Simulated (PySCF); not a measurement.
# NMR shielding calculation, with input and output: C2H7AlF2O

- system: C2H7AlF2O
- method: common gauge origin X3LYP/LANL2DZ NMR shielding, non-relativistic, gas phase (PySCF 2.14.0)

Some settings of this run were made unusual or wrong on purpose. The geometry comes from this level: GFN2-xTB, altered.

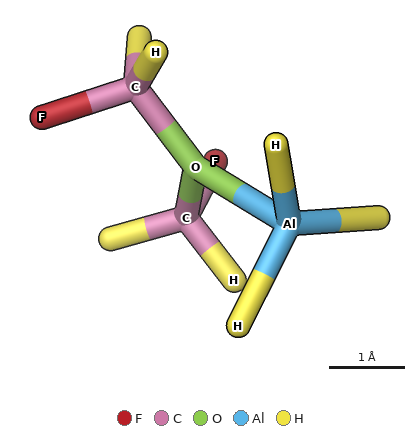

*The structure as given in the input (stick view, seen at a tilt). Sticks mark near contacts.*

Bond lengths as drawn: Al–H 1.52 to 1.53 Å, Al–O 1.86 Å, C–F 1.32 Å, C–H 1.06 to 1.07 Å and C–O 1.35 Å.

The input
```
{"job": {"kind": "nmr", "xc": "X3LYP", "basis": "LANL2DZ", "pop": false, "gauge": [0, 0, 50], "scf": {"max_cycle": 88}}, "charge": 0, "multiplicity": 1}
F     -1.463755    -1.215766    -1.021893
C     -1.035342    -0.756510     0.134661
O     -0.015703     0.096641    -0.073518
Al     1.579293    -0.534652     0.633680
C     -0.322690     1.246382    -0.703817
F     -1.097396     1.978206     0.072551
H     -0.643229    -1.569262     0.697349
H     -1.859778    -0.289614     0.620192
H      1.098277    -0.637788     2.083990
H      1.636074    -1.836801    -0.157342
H      2.383333     0.674917     0.164199
H      0.589878     1.768543    -0.854984
H     -0.853216     1.076173    -1.612262
```

The first line tells a small driver script what to run in PySCF; the rest is the geometry in Å.

Run as:
```bash
OMP_NUM_THREADS=1 python <driver script> task.json out
```

The program's output
```
final grid: 106328 points
cycle   1  E = -356.9827312144  dE =  3.051e-01  |g| = 7.292e-01  |ddm| = 3.542e+00
cycle   2  E = -356.9045898169  dE =  7.814e-02  |g| = 1.042e+00  |ddm| = 1.468e+00
cycle   3  E = -357.0954501033  dE = -1.909e-01  |g| = 6.982e-02  |ddm| = 8.239e-01
cycle   4  E = -357.0962001886  dE = -7.501e-04  |g| = 3.924e-02  |ddm| = 8.278e-02
cycle   5  E = -357.0964755171  dE = -2.753e-04  |g| = 6.108e-03  |ddm| = 3.231e-02
cycle   6  E = -357.0964840258  dE = -8.509e-06  |g| = 1.625e-03  |ddm| = 7.598e-03
cycle   7  E = -357.0964847527  dE = -7.269e-07  |g| = 9.589e-05  |ddm| = 1.891e-03
cycle   8  E = -357.0964847558  dE = -3.055e-09  |g| = 4.113e-05  |ddm| = 2.123e-04
cycle   9  E = -357.0964847560  dE = -2.721e-10  |g| = 1.333e-05  |ddm| = 4.112e-05
converged SCF energy = -357.0964847560

GIAO shielding tensors (ppm)
atom      isotropic    diamagn.    paramagn.     s11        s22        s33       span
  0 F      340.792   -1385.361    1726.153   -350.435   -118.853   1491.665   1842.101
  1 C     2315.554    2580.684    -265.130   -147.781   3390.409   3704.035   3851.816
  2 O      716.381    1192.357    -475.976   -697.209    544.039   2302.312   2999.521
  3 Al         nan         nan         nan        nan        nan        nan        nan
  4 C    -1951.280   -1781.081    -170.199  -3451.005  -3006.926    604.090   4055.094
  5 F      131.558    1505.288   -1373.731   -964.474    498.011    861.136   1825.611
  6 H     2193.044    2926.541    -733.496   -869.983   3261.728   4187.388   5057.371
  7 H     2102.140    2844.864    -742.725   -811.324   3052.254   4065.489   4876.813
  8 H     1286.289    1924.272    -637.983    -48.539   1921.385   1986.020   2034.559
  9 H      -57.665    -189.489     131.824  -1091.570    -82.699   1001.273   2092.843
 10 H       94.242     145.229     -50.987   -944.232     81.185   1145.772   2090.004
 11 H    -1046.684   -1394.241     347.557  -3369.026  -1578.034   1807.008   5176.033
 12 H    -3081.648   -4359.528    1277.880  -4781.178  -4676.957    213.192   4994.370
```

Outcome

| quantity | value |
| --- | --- |
| outcome | converged |
| total energy | −357.096485 hartree |
| HOMO | −7.64 eV |
| LUMO | 0.30 eV |
| dipole moment | 2.80 D |
| hardware | 1 CPU thread, shared host |
| wall time | 2.8 s |
| peak memory | 0.47 GiB |

Some settings of this run were drawn to be unusual or wrong; see gauge = [0, 0, 50]. It converged; results that depend on the unusual settings are not reference values.

Hardware used: one thread of Arm Neoverse V2. The machine was shared with other jobs.
